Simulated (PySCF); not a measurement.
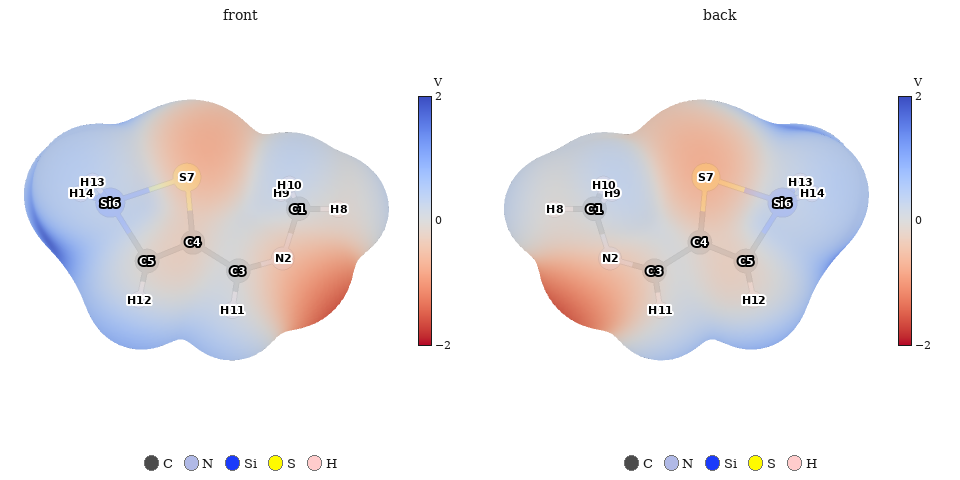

*C4H7NSSi (SMILES C/N=C\C1=C[SiH2]S1). The electrostatic potential painted on the density surface at 0.001 e/bohr³, seen from the front and from behind; red is negative and blue positive.*

Geometry: GFN2-xTB.

Level of theory: PBE0/def2-SVPD, SCF density, gas phase in PySCF.

```tsv
atom	x (Å)	y (Å)	z (Å)
C	-2.4541	0.2070	0.5913
N	-1.9634	-0.9746	-0.0479
C	-0.7551	-1.1453	-0.3707
C	0.4219	-0.3084	-0.2280
C	1.6771	-0.6323	-0.6284
Si	2.5774	0.9185	-0.1063
S	0.4875	1.3161	0.4971
H	-3.5242	0.0724	0.7499
H	-1.9651	0.3815	1.5525
H	-2.2885	1.0970	-0.0203
H	-0.5363	-2.0992	-0.8506
H	1.9453	-1.5605	-1.1046
H	2.9643	1.8666	-1.1372
H	3.4125	0.8608	1.0813
```

Describe the electrostatic potential map.

Answer. The most negative region (about −1.5 V, or −35 kcal/mol for a unit charge) lies over N2, the most positive (about +1.6 V, or +37 kcal/mol for a unit charge) over Si6. N2 is a likely acceptor of a hydrogen bond.

Run time: the TDDFT PBE0/def2-SVPD run behind this (14 atoms in its input) took 69 s of wall time on one thread of Arm Neoverse N1, with a peak memory of 0.85 GiB. The host was shared, so the time is rough.
